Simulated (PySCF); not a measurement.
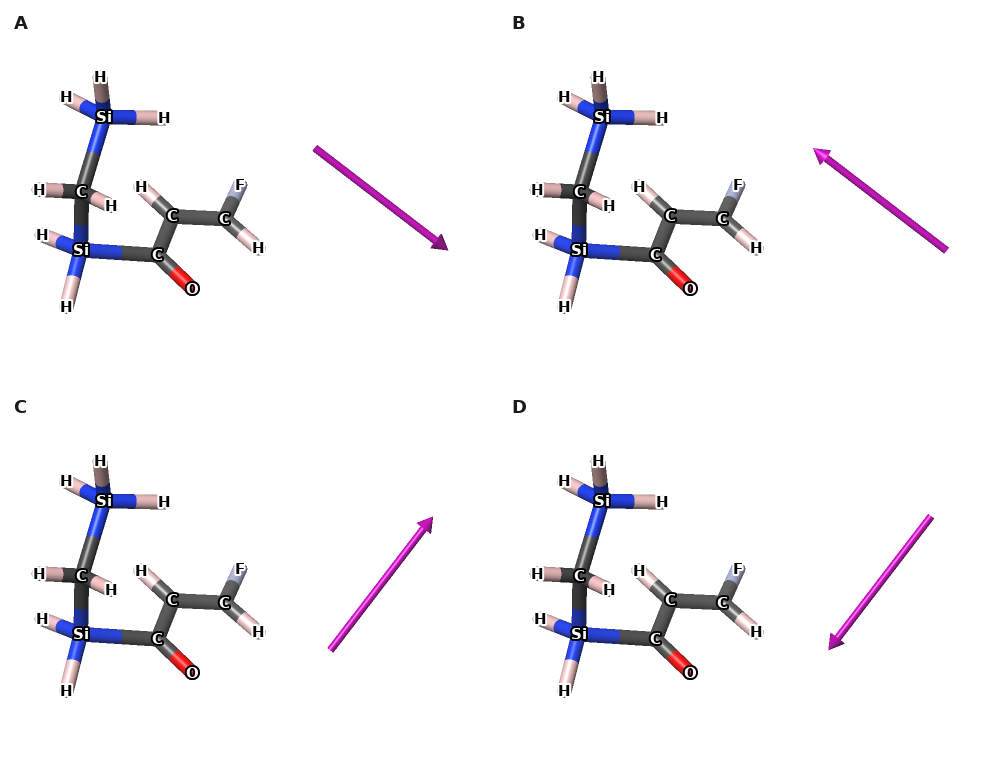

The same molecule four times, each with an arrow. The geometry was computed by an optimisation with GFN2-xTB. No frequency run is at hand to confirm it as a minimum. Properties computed with PBE0/pcSseg-1, gas phase (PySCF 2.14.0).

> Which arrow points along the dipole moment, from the negative to the positive end?

B. The dipole moment is 1.71 D.

The geometry is semi-empirical. Around Si such bond lengths and angles can be off by a tenth of an ångström or more and by several degrees, and values that hang on the shape move with them.

Timing: the PBE0/pcSseg-1 NMR shielding run behind this (17 atoms in its input) needed 92 s of wall time on one thread of Intel Xeon at 2.5 GHz, with a peak memory of 0.87 GiB. The host was shared with other jobs.
